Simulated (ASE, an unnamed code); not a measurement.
# Hybrid functionals on H-capped Ge nanowire along [112] with a Si core (396 atoms), part 2 of 2

What does exact exchange change in H-capped Ge nanowire along [112] with a Si core (396 atoms)?

unnamed code; Kohn-Sham DFT, PBE, PAW (set soft_2), plane waves.

The cell: 195 Ge, 75 Si and 126 H. Beside vacuum, support functions can miss their usual error bounds without a warning. Only the Γ point is sampled, in a cell whose periodic width is 21 Å.

So far. Step 4 (Functional LDA): Forces differ from the reference by 95 meV/Å r.m.s., 24 % of their size; the gap by -0.094 eV. Step 5 (Functional HSE06, support functions): Forces differ from the reference by 76 meV/Å r.m.s., 19 % of their size; the gap by +0.57 eV. It took 43 s and 18 cycles; the reference's time can't be set against it, since the two runs asked for unlike analyses. The two runs also began from different starting densities, which bears on cycles and time.

### 6. Functional PBEsol

PBEsol restores the gradient expansion of exchange for slowly varying densities and usually gives shorter bonds in solids than PBE.

This step: Kohn-Sham DFT, PBEsol, PAW (set soft_2), plane waves (unnamed code).

Contents of input.yaml:

```yaml
crystal:
  lattice:
    - [28.50172, 0.0, 0.0]
    - [0.0, 30.2099, 0.0]
    - [0.0, 0.0, 20.78882]
  atoms:
    [... the 396 atom lines of step 2 ...]
kpoints:
  mp_grid: { grid: [1, 1, 1] }
hamiltonian:
  xc: pbesol
scf:
  occupations: { method: fermi_dirac, width: 0.05 }
output:
  forces: true
  populations: true
  dos:
    method: { smearing: { sigma: 0.08 } }
    de: 0.1
    projected: { site_lists: { Ge: [Ge], H: [H], Si: [Si] } }
  eigenvalues: true
```

Run with:

```bash
> dft run input.yaml --threads 32 --pin off --max-ram 143360MiB --backend cuda --events-out ev --progress --plain --runs-dir out
```

Numbers of over 12 decimals in the logs are rounded to 6 here.

What it wrote:

```text
[...]
GPU FFT provider: cuFFT
GPU libraries: cuBLAS 13.8.1, cuFFT 12.4.0, cuSOLVER 12.3.2
[...]
Crystal: 396 atoms, lattice volume = 17899.883 Å³
Basis set: ecut = 420 eV, 349907 PW (Γ), exchange–correlation on 384×432×288 points (8 copies of the dense FFT grid, shifted against one another)
Bands: 1974, of which v1, the nominal top of the filled ones, is band 1578 counted from 1 (1577 counted from 0)
Symmetry: 1 space group operations
[...]
k-points: 1
[...]
GPU buffer pool allocated for 5971968 grid points (all kernels)
[...]
SCF iter   1: F=—  HF=-877970.561892 eV  |F-HF|=—  |Δ(HF+E_count)|=         —  Δρ=2.66e-3  dr2=4.26e0  ethr=1.77e-3  ⟨swp⟩=6.0  Hψ=7734  notcnv=0  defer=222
[...]
SCF iter  12: F=—  HF=-877970.004204 eV  |F-HF|=—  |Δ(HF+E_count)|=   9.00e-7  Δρ=4.05e-7  dr2=1.86e-7  ethr=3.17e-12  ⟨swp⟩=15.0  Hψ=8272  notcnv=0
SCF iter  13: F=-877970.004204 eV  HF=-877970.004204 eV  |F-HF|=1.70e-7  |Δ(HF+E_count)|=   2.76e-7  Δρ=1.97e-7  dr2=1.34e-8  ethr=3.17e-12  ⟨swp⟩=3.0  Hψ=4490  notcnv=0
SCF 1 converged in 13 iterations: F = -877970.004204 eV  dr2 = 1.34e-8
[...]
SCF converged after 13 iterations
Free energy (F): -877970.004204 eV
[...]
Internal energy: -877970.004191 eV  (E = F + TS)
E sigma→0 (E₀):  -877970.004197 eV
Entropy (-TS):   -0.000013 eV (-0.000 meV/atom)
Fermi energy:    0.125440 eV
[...]
Σ components = -877970.004204   (vs F -877970.004204, Δ=0.00e0)
--- Forces (eV/Å), atoms counted from 1 ---
[... 396 lines of forces left out ...]
  max |Σ_I F_I| component: 2.12e-5 eV/Å
--- Band table (eV) ---
[... left out ...]
--- Löwdin populations: 396 sites ---
  site symbol       q [e]
[... 396 lines, one an atom, left out ...]
  spilling = 0.003279 (of n_electrons = 3156.000000)
```

Elapsed: 17 s, on 1 × NVIDIA GB200 with 32 threads of Arm Neoverse V2, shared host; peak memory 7.5 GiB; 58 s of CPU time.

That memory is the host's; the program planned up to 72.1 GiB on the GPU.

Forces differ from the reference by 58 meV/Å r.m.s., 15 % of their size; the gap by -0.083 eV.

### 7. With scf.occupations.width = 0.025

Changed here: scf.occupations.width = 0.025.

This step: Kohn-Sham DFT, PBE, PAW (set soft_2), plane waves (unnamed code).

input.yaml, the sections that differ from step 6:

```yaml
hamiltonian:
  xc: pbe
scf:
  occupations: { method: fermi_dirac, width: 0.025 }
output:
  forces: true
  populations: true
  dos:
    method: { smearing: { sigma: 0.1 } }
    de: 0.1
    projected: { site_lists: { Ge: [Ge], H: [H], Si: [Si] } }
  eigenvalues: true
# crystal, kpoints: as in step 6
```

What it wrote:

```text
[...]
GPU FFT provider: cuFFT
GPU libraries: cuBLAS 13.8.1, cuFFT 12.4.0, cuSOLVER 12.3.2
[...]
Crystal: 396 atoms, lattice volume = 17899.883 Å³
Basis set: ecut = 420 eV, 349907 PW (Γ), exchange–correlation on 384×432×288 points (8 copies of the dense FFT grid, shifted against one another)
Bands: 1974, of which v1, the nominal top of the filled ones, is band 1578 counted from 1 (1577 counted from 0)
Symmetry: 1 space group operations
[...]
k-points: 1
[...]
GPU buffer pool allocated for 5971968 grid points (all kernels)
[...]
SCF iter   1: F=—  HF=-887167.108822 eV  |F-HF|=—  |Δ(HF+E_count)|=         —  Δρ=1.51e-3  dr2=3.06e0  ethr=1.77e-3  ⟨swp⟩=6.0  Hψ=7566  notcnv=0  defer=245
[...]
SCF iter  11: F=—  HF=-887166.882922 eV  |F-HF|=—  |Δ(HF+E_count)|=   2.51e-6  Δρ=7.41e-7  dr2=4.80e-7  ethr=4.21e-11  ⟨swp⟩=2.0  Hψ=1961  notcnv=0  defer=376
SCF iter  12: F=-887166.882924 eV  HF=-887166.882923 eV  |F-HF|=1.03e-6  |Δ(HF+E_count)|=   1.03e-6  Δρ=3.25e-7  dr2=2.53e-8  ethr=3.17e-12  ⟨swp⟩=12.0  Hψ=9518  notcnv=0
SCF 1 converged in 12 iterations: F = -887166.882924 eV  dr2 = 2.53e-8
[...]
SCF converged after 12 iterations
Free energy (F): -887166.882924 eV
[...]
Internal energy: -887166.882924 eV  (E = F + TS)
E sigma→0 (E₀):  -887166.882924 eV
Fermi energy:    0.199709 eV
[...]
Σ components = -887166.882924   (vs F -887166.882924, Δ=0.00e0)
--- Forces (eV/Å), atoms counted from 1 ---
[... 396 lines of forces left out ...]
  max |Σ_I F_I| component: 2.27e-4 eV/Å
--- Band table (eV) ---
[... left out ...]
--- Löwdin populations: 396 sites ---
  site symbol       q [e]
[... 396 lines, one an atom, left out ...]
  spilling = 0.003437 (of n_electrons = 3156.000000)
```

Elapsed: 17 s, on 1 × NVIDIA GB200 with 32 threads; peak memory 7.5 GiB.

That memory is the host's; the program planned up to 72.1 GiB on the GPU.

Forces differ from the reference by 0.002 meV/Å r.m.s., 6.0e-4 % of their size.

### 8. Cost against change

Each row is set against the plane-wave reference (Kohn-Sham DFT, PBE, PAW (set soft_2), plane waves; r.m.s. force component 0.391 eV/Å). Energies are set beside the reference only for runs with its functional, potentials and electron count. Times are for 1 × NVIDIA GB200 with 32 threads of Arm Neoverse V2, shared host. The reference's time includes grids, which some other runs skip.

| run | Δ force, r.m.s. (meV/Å) | share of r.m.s. force (%) | Δ energy (meV/atom) | Δ gap (eV) | cycles | time | host memory (GiB) | planned on the GPU (GiB) |
| --- | --- | --- | --- | --- | --- | --- | --- | --- |
| reference | - | - | - | - | 12 | 19 s | 7.6 | 72 |
| functional r2SCAN (500 eV) | 87.8 | 22.4 | - | 0.213 | 12 | 28 s | 9.6 | 96 |
| functional LDA | 94.6 | 24.2 | - | -0.094 | 12 | 16 s | 7.6 | 72 |
| functional HSE06, support functions | 76.0 | 19.4 | - | 0.574 | 18 | 43 s | 8.2 | 35 |
| functional PBEsol | 58.3 | 14.9 | - | -0.0832 | 13 | 17 s | 7.5 | 72 |
| scf.occupations.width = 0.025 | 0.002 | 6.0e-4 | 0 | 0 | 12 | 17 s | 7.5 | 72 |

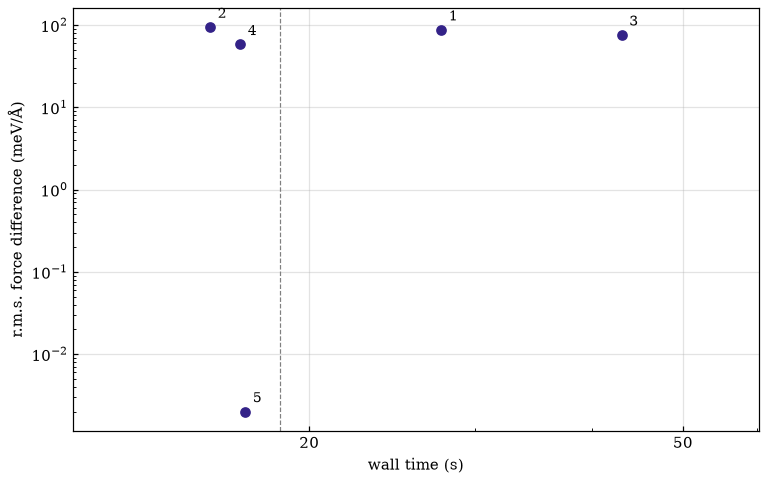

Force difference from the reference against wall time; the dashed line marks the reference's time. Points: 1 functional r2SCAN (500 eV); 2 functional LDA; 3 functional HSE06, support functions; 4 functional PBEsol; 5 scf.occupations.width = 0.025.

### 9. What the reference run shows

The comparisons rest on this run, so its electronic structure is set out here.

Length of the force by element:

| element | coordination | atoms | mean length of the force (eV/Å) | spread | least | most |
| --- | --- | --- | --- | --- | --- | --- |
| Ge | all | 195 | 0.687 | 0.344 | 0.0968 | 1.92 |
| H | all | 126 | 0.487 | 0.357 | 0.0268 | 1.89 |
| Si | all | 75 | 0.485 | 0.198 | 0.131 | 1.15 |

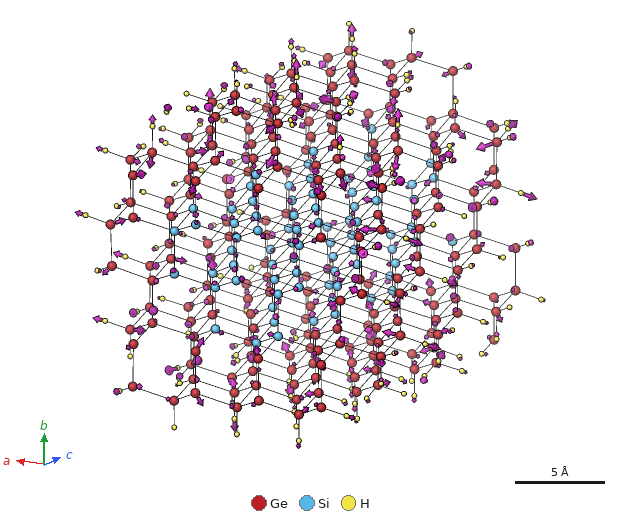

Forces as arrows; the longest in the cell is 1.92 eV/Å. Bonds to atoms that aren't drawn are left out. Some periodic images of atoms are drawn too.

Löwdin charges by element (they lack the spilled electrons, 0.027 e an atom on average):

| element | coordination | atoms | mean charge (e) | spread | least | most |
| --- | --- | --- | --- | --- | --- | --- |
| Ge | all | 195 | 0.0581 | 0.0565 | -0.013 | 0.181 |
| H | all | 126 | -0.0301 | 0.0047 | -0.0402 | -0.0207 |
| Si | all | 75 | 0.0442 | 0.0133 | 0.0263 | 0.0805 |

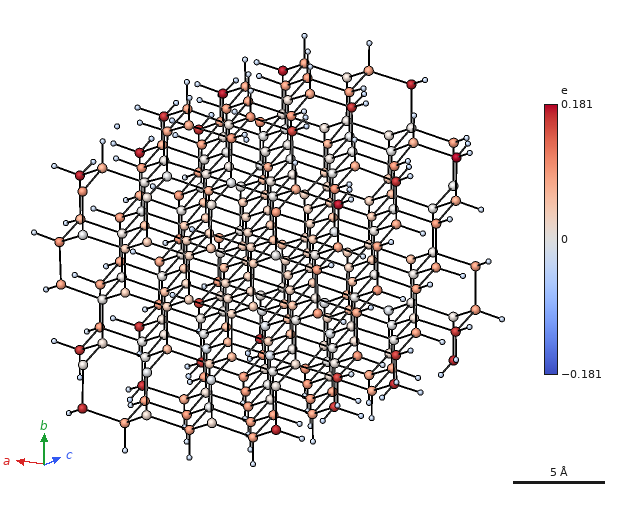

Atoms coloured by Löwdin charge. Bonds to atoms that aren't drawn are left out. Some periodic images of atoms are drawn too.

Charge against the make-up of the first shell:

| Si neighbours of Si | atoms | mean charge (e) |
| --- | --- | --- |
| 1 | 3 | 0.074 |
| 2 | 21 | 0.06 |
| 3 | 21 | 0.043 |
| 4 | 30 | 0.032 |

By region:

| region | atoms | mean length of the force (eV/Å) |
| --- | --- | --- |
| wire | 270 | 0.631 |
| hydrogen | 126 | 0.487 |

Density of states as counts of states in windows of 1 eV (from the Fermi level), total and some projections:

| from (eV) | to (eV) | total | Ge p | Si p | Ge s | H s | Si s |
| --- | --- | --- | --- | --- | --- | --- | --- |
| -10 | -9 | 81.2 | 13.4 | 7.4 | 31.7 | 6.3 | 21.8 |
| -9 | -8 | 70.0 | 15.3 | 4.5 | 31.0 | 10.0 | 8.5 |
| -8 | -7 | 96.3 | 25.5 | 11.6 | 34.0 | 10.4 | 13.8 |
| -7 | -6 | 57.6 | 14.3 | 12.0 | 14.2 | 5.1 | 11.5 |
| -6 | -5 | 59.7 | 22.2 | 7.7 | 7.1 | 14.5 | 7.2 |
| -5 | -4 | 127.5 | 72.3 | 14.4 | 5.2 | 30.4 | 3.1 |
| -4 | -3 | 193.3 | 111.9 | 49.7 | 5.3 | 20.2 | 4.2 |
| -3 | -2 | 205.5 | 134.9 | 50.0 | 4.0 | 12.7 | 2.2 |
| -2 | -1 | 120.2 | 75.1 | 35.8 | 2.1 | 5.6 | 0.4 |
| -1 | 0 | 7.2 | 4.7 | 2.0 | 0.1 | 0.3 | 0.0 |
| 0 | 1 | 23.1 | 5.8 | 6.7 | 4.4 | 0.7 | 3.5 |
| 1 | 2 | 170.2 | 60.4 | 34.9 | 36.2 | 7.1 | 15.5 |
| 2 | 3 | 187.2 | 79.1 | 32.3 | 31.2 | 11.9 | 9.5 |

The curve was stored every 0.10 eV, coarse against its broadening of 0.08 eV, so these counts are rough.

Between -25 and -10 eV lie 2137 more states.

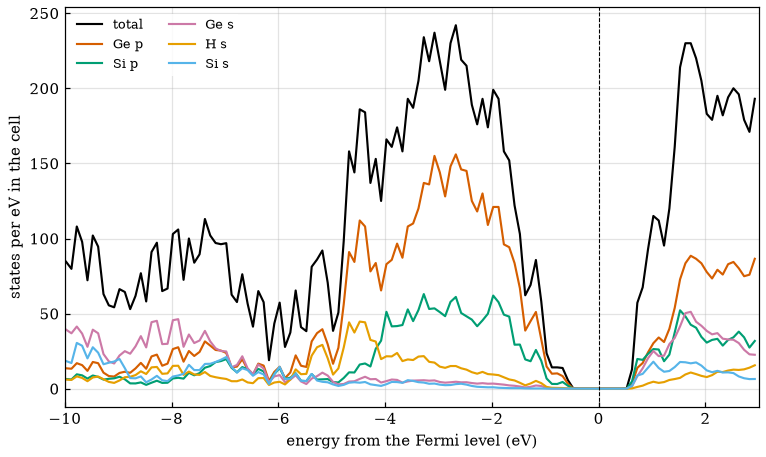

Total and projected density of states, with the broadening of the input.

Not all projections were asked for or kept, so they needn't add up to the total.

The levels nearest the highest filled one (over half full), pooled over k-points and spins:

| level less the highest filled one (eV) | occupation |
| --- | --- |
| -0.468 | 2 |
| -0.426 | 2 |
| -0.384 | 2 |
| -0.285 | 2 |
| -0.144 | 2 |
| 0 | 2 |
| 1.36 | 0 |
| 1.38 | 0 |
| 1.40 | 0 |
| 1.42 | 0 |
| 1.45 | 0 |
| 1.50 | 0 |

Mean Löwdin charges: Ge +0.06, H -0.03, Si +0.04 e (they miss 0.34 % of the electrons, so they add up to more than the cell's charge). Charges this small depend on the projection, at times even in sign. The charge on Si changes by -0.014 e for each Si neighbour that takes the place of another kind, on average. The largest share in the top eV of filled states is Ge p (65 % of the projected weight), and in the lowest eV of empty states Ge p (35 % of the projected weight).

### 10. Local order

Bonds and neighbours are counted at the geometry of the runs.

Normalised to the volume that the atoms fill. Pair distribution functions g(r), in bins of 0.2 Å:

| r (Å) | total | Ge-Ge | Ge-H | Ge-Si | H-H | H-Si | Si-Si |
| --- | --- | --- | --- | --- | --- | --- | --- |
| 1.40 | 0.60 | 0.00 | 1.43 | 0.00 | 1.53 | 0.00 | 0.00 |
| 1.60 | 2.39 | 0.00 | 6.91 | 0.00 | 2.25 | 0.00 | 0.00 |
| 1.80 | 0.00 | 0.00 | 0.00 | 0.00 | 0.00 | 0.00 | 0.00 |
| 2.00 | 0.00 | 0.00 | 0.00 | 0.00 | 0.00 | 0.00 | 0.00 |
| 2.20 | 0.00 | 0.00 | 0.00 | 0.00 | 0.00 | 0.00 | 0.00 |
| 2.40 | 3.77 | 9.22 | 0.00 | 2.94 | 1.09 | 0.00 | 24.33 |
| 2.60 | 0.26 | 0.44 | 0.00 | 0.16 | 0.74 | 0.00 | 1.27 |
| 2.80 | 0.14 | 0.00 | 0.43 | 0.00 | 0.00 | 0.00 | 0.00 |
| 3.00 | 0.07 | 0.00 | 0.23 | 0.00 | 0.00 | 0.00 | 0.00 |
| 3.20 | 1.20 | 0.00 | 2.82 | 0.00 | 3.11 | 0.00 | 0.00 |
| 3.40 | 0.59 | 0.00 | 1.88 | 0.00 | 0.00 | 0.00 | 0.00 |
| 3.60 | 0.00 | 0.00 | 0.00 | 0.00 | 0.04 | 0.00 | 0.00 |
| 3.80 | 0.39 | 0.00 | 0.00 | 0.00 | 3.83 | 0.00 | 0.00 |
| 4.00 | 4.53 | 8.14 | 0.82 | 5.83 | 3.93 | 0.00 | 22.75 |
| 4.20 | 1.17 | 0.00 | 3.65 | 0.00 | 0.29 | 0.00 | 0.00 |
| 4.40 | 0.43 | 0.00 | 1.04 | 0.00 | 0.98 | 0.00 | 0.00 |
| 4.60 | 1.69 | 3.17 | 0.00 | 2.79 | 0.62 | 0.00 | 9.45 |
| 4.80 | 1.13 | 2.05 | 0.17 | 1.94 | 0.11 | 0.00 | 5.80 |
| 5.00 | 0.20 | 0.00 | 0.49 | 0.00 | 0.48 | 0.00 | 0.00 |
| 5.20 | 0.59 | 0.00 | 1.68 | 0.00 | 0.20 | 0.35 | 0.00 |
| 5.40 | 0.49 | 0.00 | 1.22 | 0.00 | 0.32 | 0.64 | 0.00 |
| 5.60 | 0.95 | 1.35 | 0.06 | 1.74 | 1.44 | 0.00 | 3.96 |
| 5.80 | 0.09 | 0.13 | 0.00 | 0.16 | 0.15 | 0.00 | 0.45 |
| 6.00 | 0.40 | 0.01 | 0.88 | 0.03 | 0.00 | 0.98 | 0.04 |
| 6.20 | 1.50 | 2.44 | 0.20 | 3.10 | 0.06 | 0.19 | 6.76 |
| 6.40 | 0.32 | 0.00 | 0.71 | 0.00 | 0.71 | 0.22 | 0.00 |
| 6.60 | 0.79 | 0.00 | 1.77 | 0.00 | 0.43 | 1.61 | 0.00 |
| 6.80 | 0.47 | 0.59 | 0.10 | 0.72 | 0.98 | 0.14 | 1.17 |

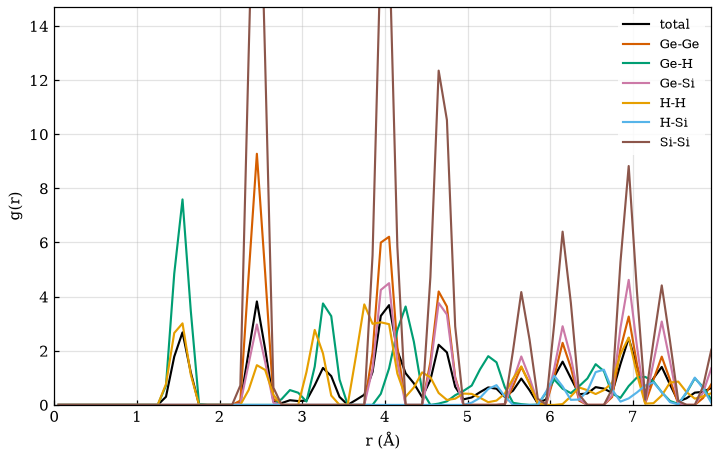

Pair distribution functions, lightly smoothed, with peaks cut at 14.

Bonds by pair of elements; cutoffs follow the first minimum of g(r), held within bounds set by covalent radii, and pairs that aren't listed don't count as bonded:

| pair A-B | cutoff (Å) | bonds | mean length (Å) | spread (Å) | shortest (Å) | B about A | A about B |
| --- | --- | --- | --- | --- | --- | --- | --- |
| Ge-Ge | 2.88 | 291 | 2.45 | 0.028 | 2.37 | 2.98 | 2.98 |
| Ge-H | 1.89 | 126 | 1.53 | 0.029 | 1.45 | 0.646 | 1 |
| Ge-Si | 2.88 | 72 | 2.45 | 0.027 | 2.39 | 0.369 | 0.96 |
| Si-Si | 2.93 | 114 | 2.45 | 0.029 | 2.39 | 3.04 | 3.04 |

How many atoms have how many bonded neighbours:

| element | mean | 1 | 4 |
| --- | --- | --- | --- |
| Ge | 4 | 0 | 195 |
| H | 1 | 126 | 0 |
| Si | 4 | 0 | 75 |

For some of the pairs, g(r) has its first main peak near 2.45 Å (Ge-Ge), 1.53 Å (Ge-H), 2.45 Å (Ge-Si), 1.51 Å (H-H) and 2.45 Å (Si-Si). With the cutoffs above, all Ge atoms have 4, all H atoms have 1 and all Si atoms have 4 bonded neighbours.

The surroundings of Ge224, which bears the longest force, nearest first, numbered as they follow in the input and with coordinates relative to it.

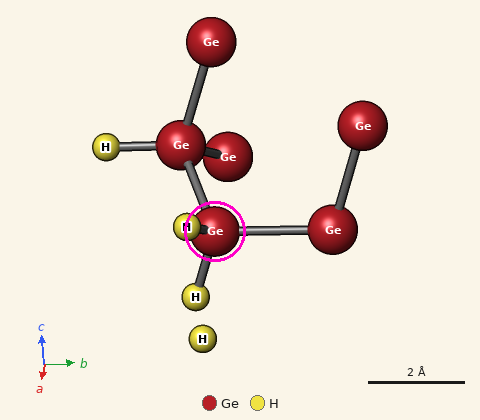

The atoms of the table, within 4.0 Å (arrows a, b, c point along x, y, z); some may hide others; the central atom is ringed.

| atom | x | y | z | distance (Å) | bonds | Löwdin charge (e) | Fx | Fy | Fz (eV/Å) |
| --- | --- | --- | --- | --- | --- | --- | --- | --- | --- |
| Ge224 | 0.00 | 0.00 | 0.00 | 0.00 | 4 | 0.17 | -1.34 | 0.74 | -1.15 |
| H361 | 1.21 | -0.46 | 0.66 | 1.45 | 1 | -0.03 | 1.56 | -0.59 | 0.89 |
| H360 | -0.02 | -0.51 | -1.50 | 1.58 | 1 | -0.04 | 0.23 | 0.07 | 0.62 |
| Ge158 | -2.01 | -0.77 | 1.12 | 2.43 | 4 | 0.08 | 0.24 | -0.36 | 0.39 |
| Ge240 | -0.02 | 2.49 | -0.07 | 2.49 | 4 | 0.00 | 0.47 | -0.37 | 0.42 |
| H338 | -0.76 | -0.49 | -2.79 | 2.94 | 1 | -0.03 | 0.15 | -0.10 | -0.09 |
| H340 | -2.02 | -2.35 | 1.14 | 3.30 | 1 | -0.03 | -0.03 | 0.23 | -0.01 |
| Ge161 | -3.97 | 0.01 | -0.05 | 3.97 | 4 | 0.02 | -0.34 | 0.11 | 0.09 |
| Ge159 | -2.01 | 0.03 | 3.47 | 4.01 | 4 | 0.09 | -0.67 | 0.02 | -1.04 |
| Ge241 | 0.00 | 3.28 | 2.30 | 4.01 | 4 | 0.02 | 0.03 | -0.05 | -0.51 |

The column of bonds counts only the pairs Ge-Ge within 2.88 Å, Ge-H within 1.89 Å, Ge-Si within 2.88 Å, Si-Si within 2.93 Å; other neighbours, such as metal atoms beside each other in a compound, aren't counted, and periodic images can show an atom twice.

### 11. What came out

```
free energy per atom                             : -2240.3204 eV/atom
r.m.s. force component                           : 0.3911 eV/Å
gap (highest filled to lowest empty level) : 1.364 eV
wall time of the 6 DFT runs                      : 2.3 min
```

**Reading.** In order of size, the gap is 1.27 eV (LDA), 1.28 eV (PBEsol), 1.36 eV (PBE), 1.58 eV (r2SCAN) and 1.94 eV (HSE06, in support functions). Among the changes of functional, dispersion, potentials or spin set against this reference that can be judged, functional LDA moves the forces most, by 95 meV/Å r.m.s. (24 %). Left aside here: functional HSE06, support functions (76 meV/Å). The gap changes by +0.57 eV with HSE06 (besides, the basis becomes support functions).

The highest filled and lowest empty levels differ by 1.36 eV (at Γ alone); states at the surface or the caps may set this spacing. With the cutoffs above, all Ge atoms have 4, all H atoms have 1 and all Si atoms have 4 bonded neighbours.

Caveats: The geometry was built by rule and isn't relaxed at this level: its force components are 0.39 eV/Å r.m.s.

[Logs are printed without paths, hosts, clocks, repeated set-up lines and the standing remarks that a program may print on its own settings, such as how far it seeks lower states.]

[Hosts, paths, dates, database ids (printed as entryN), source tags and the programs' standing remarks are cut or masked in the printed files.]
